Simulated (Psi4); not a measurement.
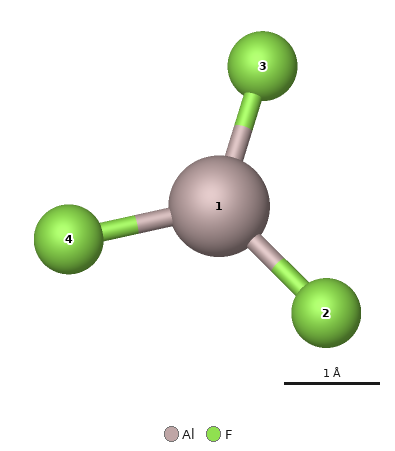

*The structure (ball-and-stick view, seen at a tilt; atoms are numbered from 1 in the order of the input). Sticks mark near contacts.*

## AlF3: energy and gradient calculation

System: AlF3, SMILES [F][Al]([F])[F].
Method: PBE/pcseg-1, RKS (Psi4 1.11).

The geometry comes from this level: GFN2-xTB.

**Input (calc.py)**
```python
import psi4

psi4.set_memory('1600 MB')
psi4.set_num_threads(1)
psi4.core.set_output_file('run.log', False)

with open('alf3.xyz') as f:
    atoms = ''.join(f.readlines()[2:])
mol = psi4.geometry('0 1\n' + atoms + 'symmetry c1')

options = {'basis': 'pcseg-1', 'puream': True, 'e_convergence': 1e-09, 'd_convergence': 1e-08, 'scf_type': 'pk', 'dft_radial_points': 99, 'dft_spherical_points': 590}
psi4.set_options(options)

energy_value = psi4.gradient("pbe")
print('gradient / Eh bohr^-1')
print(energy_value.np.round(6))
```

**File alf3.xyz**
```
4
AlF3
Al    -0.000200    -0.000290    -0.001260
F      1.630840    -0.027090     0.013490
F     -0.791540     1.425990    -0.016640
F     -0.839100    -1.398610     0.004400
```

Run on 1 thread of Intel Xeon @ 2.50GHz (Skylake/Cascade Lake), 64 GiB of memory available, shared host.

Launch command:
```bash
python calc.py
```

**What the program printed**
```
gradient() will perform analytic gradient computation.

   => Loading Basis Set <=

    Name: PCSEG-1
    Role: ORBITAL
    Keyword: BASIS

         ---------------------------------------------------------
                                   SCF
                              RKS Reference
                        1 Threads,   1525 MiB Core
         ---------------------------------------------------------

  ==> Geometry <==

    Molecular point group: c1
    Full point group: C1

    Geometry (in Angstrom), charge = 0, multiplicity = 1:

       Center              X                  Y                   Z               Mass
    ------------   -----------------  -----------------  -----------------  -----------------
         AL          -0.000180987272    -0.000262431544    -0.001137957472    26.981538530000
         F            1.630859012728    -0.027062431544     0.013612042528    18.998403162730
         F           -0.791520987272     1.426017568456    -0.016517957472    18.998403162730
         F           -0.839080987272    -1.398582431544     0.004522042528    18.998403162730

  Running in c1 symmetry.

  Rotational constants: A =      0.22238  B =      0.22233  C =      0.11118 [cm^-1]
  Rotational constants: A =   6666.79717  B =   6665.36887  C =   3333.04374 [MHz]
  Nuclear repulsion =  159.395255335653616

  Charge       = 0
  Multiplicity = 1
  Electrons    = 40
  Nalpha       = 20
  Nbeta        = 20

  ==> Algorithm <==

  SCF Algorithm Type is PK.
  DIIS enabled.
  MOM disabled.
  Fractional occupation disabled.
  Guess Type is SAD.
  Energy threshold   = 1.00e-09
  Density threshold  = 1.00e-08
  Integral threshold = 1.00e-12

  ==> Primary Basis <==

  Basis Set: PCSEG-1
    Blend: PCSEG-1
    Number of shells: 26
    Number of basis functions: 60
    Number of Cartesian functions: 64
    Spherical Harmonics?: true
    Max angular momentum: 2

  ==> DFT Potential <==

   => LibXC <=

    Version 7.1.2

   => Composite Functional: PBE <=

    PBE GGA Exchange-Correlation Functional

    Deriv               =              1
    GGA                 =           TRUE
    Meta                =          FALSE

    Exchange Hybrid     =          FALSE
    MP2 Hybrid          =          FALSE

   => Exchange Functionals <=

    1.0000     XC_GGA_X_PBE

   => Correlation Functionals <=

    1.0000     XC_GGA_C_PBE

   => LibXC Density Thresholds  <==

    XC_GGA_C_PBE:  1.00E-12
    XC_GGA_X_PBE:  1.00E-15

   => Molecular Quadrature <=

    Radial Scheme          =       TREUTLER
    Pruning Scheme         =           NONE
    Nuclear Scheme         =       TREUTLER

    Blocking Scheme        =         OCTREE
    BS radius alpha        =              1
    Pruning alpha          =              1
    Radial Points          =             99
    Spherical Points       =            590
    Total Points           =         226337
    Total Blocks           =           1712
    Max Points             =            256
    Max Functions          =             58
    Weights Tolerance      =       1.00E-15

  ==> Integral Setup <==

  Using in-core PK algorithm.
   Calculation information:
      Number of atoms:                   4
      Number of AO shells:              26
      Number of primitives:             61
      Number of atomic orbitals:        64
      Number of basis functions:        60

      Integral cutoff                 1.00e-12
      Number of threads:                 1

  Performing in-core PK
  Using 3350730 doubles for integral storage.
  We computed 53801 shell quartets total.
  Whereas there are 61776 unique shell quartets.

  ==> DiskJK: Disk-Based J/K Matrices <==

    J tasked:                  Yes
    K tasked:                   No
    wK tasked:                  No
    Memory [MiB]:              836
    Schwarz Cutoff:          1E-12

  Cached 100.0% of DFT collocation blocks in 0.301 [GiB].

  Minimum eigenvalue in the overlap matrix is 3.5420832785E-02.
  Reciprocal condition number of the overlap matrix is 1.1535765672E-02.
    Using symmetric orthogonalization.

  ==> Pre-Iterations <==

  SCF Guess: Superposition of Atomic Densities via on-the-fly atomic UHF (no occupation information).

   -------------------------
    Irrep   Nso     Nmo
   -------------------------
     A         60      60
   -------------------------
    Total      60      60
   -------------------------

  ==> Iterations <==

                        Total Energy        Delta E     RMS |[F,P]|

   @RKS iter SAD:  -540.99840642539971   -5.40998e+02   0.00000e+00
   @RKS iter   1:  -541.45723132607418   -4.58825e-01   1.40073e-02 ADIIS/DIIS
   @RKS iter   2:  -540.68804303678132    7.69188e-01   2.90163e-02 ADIIS/DIIS
   @RKS iter   3:  -541.68122282827721   -9.93180e-01   1.80801e-03 ADIIS/DIIS
   @RKS iter   4:  -541.68465217429048   -3.42935e-03   1.90044e-04 ADIIS/DIIS
   @RKS iter   5:  -541.68469398422565   -4.18099e-05   4.96444e-05 DIIS
   @RKS iter   6:  -541.68469671151013   -2.72728e-06   1.73571e-05 DIIS
   @RKS iter   7:  -541.68469705778034   -3.46270e-07   2.93773e-06 DIIS
   @RKS iter   8:  -541.68469706761573   -9.83539e-09   1.64173e-07 DIIS
   @RKS iter   9:  -541.68469706764643   -3.06954e-11   1.40139e-08 DIIS
   @RKS iter  10:  -541.68469706764654   -1.13687e-13   7.96142e-09 DIIS
  Energy and wave function converged.

  ==> Post-Iterations <==

   Electrons on quadrature grid:
      Ntotal   =   40.0000056161 ; deviation = 5.616e-06

    Orbital Energies [Eh]
    ---------------------

    Doubly Occupied:

       1A    -55.452616     2A    -24.243670     3A    -24.243557
       4A    -24.243535     5A     -4.017302     6A     -2.625974
       7A     -2.620101     8A     -2.620095     9A     -1.088328
      10A     -1.076200    11A     -1.076061    12A     -0.454247
      13A     -0.411597    14A     -0.411524    15A     -0.392413
      16A     -0.378812    17A     -0.378729    18A     -0.371139
      19A     -0.371008    20A     -0.352713

    Virtual:

      21A     -0.088763    22A     -0.038159    23A      0.040712
      24A      0.040748    25A      0.116889    26A      0.160699
      27A      0.231821    28A      0.231985    29A      0.528607
      30A      0.528711    31A      0.676712    32A      0.812110
      33A      0.812210    34A      1.000739    35A      1.007534
      36A      1.007602    37A      1.061548    38A      1.061581
      39A      1.078885    40A      1.085778    41A      1.087530
      42A      1.087569    43A      1.901682    44A      1.902016
      45A      1.904157    46A      2.301026    47A      2.341013
      48A      2.341127    49A      2.344208    50A      2.344341
      51A      2.345337    52A      2.355853    53A      2.394399
      54A      2.501038    55A      2.501261    56A      2.553962
      57A      2.554111    58A      2.829917    59A      2.892765
      60A      2.893269

    Final Occupation by Irrep:
              A
    DOCC [    20 ]
    NA   [    20 ]
    NB   [    20 ]

  @RKS Final Energy:  -541.68469706764654

   => Energetics <=

    Nuclear Repulsion Energy =            159.3952553356536157
    One-Electron Energy =               -1073.0875499305029734
    Two-Electron Energy =                 421.7768752115181314
    DFT Exchange-Correlation Energy =     -49.7692776843152700
    Empirical Dispersion Energy =           0.0000000000000000
    VV10 Nonlocal Energy =                  0.0000000000000000
    Total Energy =                       -541.6846970676465389

Computation Completed

Properties will be evaluated at   0.000000,   0.000000,   0.000000 [a0]

Properties computed using the SCF density matrix

 Multipole Moments:

 ------------------------------------------------------------------------------------
     Multipole            Electronic (a.u.)      Nuclear  (a.u.)        Total (a.u.)
 ------------------------------------------------------------------------------------

 L = 1.  Multiply by 2.5417464519 to convert [e a0] to [Debye]
 Dipole X            :         -0.0008522           -0.0000746           -0.0009268
 Dipole Y            :         -0.0011959           -0.0001082           -0.0013041
 Dipole Z            :         -0.0045489           -0.0004692           -0.0050182
 Magnitude           :                                                    0.0052670

 ------------------------------------------------------------------------------------

	total time  =         10 seconds =       0.17 minutes

         ------------------------------------------------------------
                                   SCF GRAD
         ------------------------------------------------------------

  ==> Geometry <==

    Molecular point group: c1
    Full point group: C1

    Geometry (in Angstrom), charge = 0, multiplicity = 1:

       Center              X                  Y                   Z               Mass
    ------------   -----------------  -----------------  -----------------  -----------------
         AL          -0.000180987272    -0.000262431544    -0.001137957472    26.981538530000
         F            1.630859012728    -0.027062431544     0.013612042528    18.998403162730
         F           -0.791520987272     1.426017568456    -0.016517957472    18.998403162730
         F           -0.839080987272    -1.398582431544     0.004522042528    18.998403162730

  Nuclear repulsion =  159.395255335653616

  ==> Basis Set <==

  Basis Set: PCSEG-1
    Blend: PCSEG-1
    Number of shells: 26
    Number of basis functions: 60
    Number of Cartesian functions: 64
    Spherical Harmonics?: true
    Max angular momentum: 2

  ==> DirectJKGrad: Integral-Direct SCF Gradients <==

    Gradient:                    1
    J tasked:                  Yes
    K tasked:                   No
    wK tasked:                  No
    Integrals threads:           1
    Schwarz Cutoff:          1E-12

  ==> DFT Potential <==

   => LibXC <=

    Version 7.1.2

   => Composite Functional: PBE <=

    PBE GGA Exchange-Correlation Functional

    Deriv               =              1
    GGA                 =           TRUE
    Meta                =          FALSE

    Exchange Hybrid     =          FALSE
    MP2 Hybrid          =          FALSE

   => Exchange Functionals <=

    1.0000     XC_GGA_X_PBE

   => Correlation Functionals <=

    1.0000     XC_GGA_C_PBE

   => LibXC Density Thresholds  <==

    XC_GGA_C_PBE:  1.00E-12
    XC_GGA_X_PBE:  1.00E-15

   => Molecular Quadrature <=

    Radial Scheme          =       TREUTLER
    Pruning Scheme         =           NONE
    Nuclear Scheme         =       TREUTLER

    Blocking Scheme        =         OCTREE
    BS radius alpha        =              1
    Pruning alpha          =              1
    Radial Points          =             99
    Spherical Points       =            590
    Total Points           =         226337
    Total Blocks           =           1712
    Max Points             =            256
    Max Functions          =             58
    Weights Tolerance      =       1.00E-15

  -Total Gradient:
     Atom            X                  Y                   Z
    ------   -----------------  -----------------  -----------------
       1       -0.000284967684    -0.000307059592    -0.000109056811
       2       -0.022485794910     0.000416827386    -0.000147638162
       3        0.010957933849    -0.019699714806     0.000270434985
       4        0.011771208698     0.019591840311    -0.000020495728

	total time  =          3 seconds =       0.05 minutes
```

**Standard output**
```
gradient / Eh bohr^-1
[[-2.8500e-04 -3.0700e-04 -1.0900e-04]
 [-2.2486e-02  4.1700e-04 -1.4800e-04]
 [ 1.0958e-02 -1.9700e-02  2.7000e-04]
 [ 1.1771e-02  1.9592e-02 -2.0000e-05]]
```

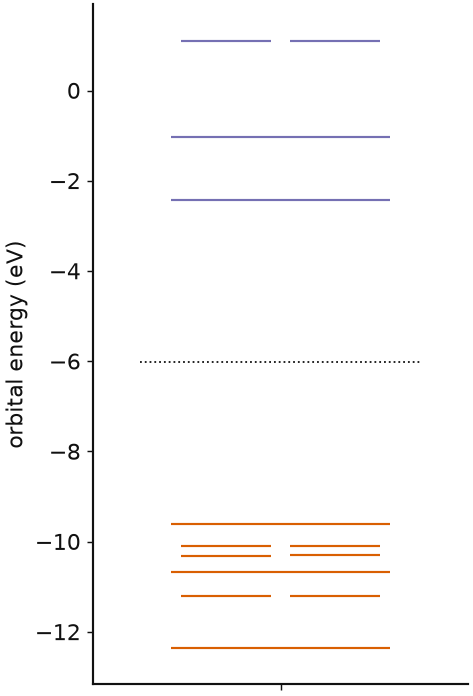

*Orbital energies near the frontier; the dotted line parts filled from empty levels, and levels within 0.02 eV of each other stand side by side.*

Highest filled −9.60 eV, lowest empty −2.42 eV, 7.18 eV apart.

**Summary**

- outcome: converged
- total energy: −541.684697 hartree
- basis functions: 60
- largest force: 1.175 eV/Å
- HOMO: −9.60 eV
- LUMO: −2.42 eV
- dipole moment: 0.01 D
- wall time: 15 s
- peak memory: 0.55 GiB
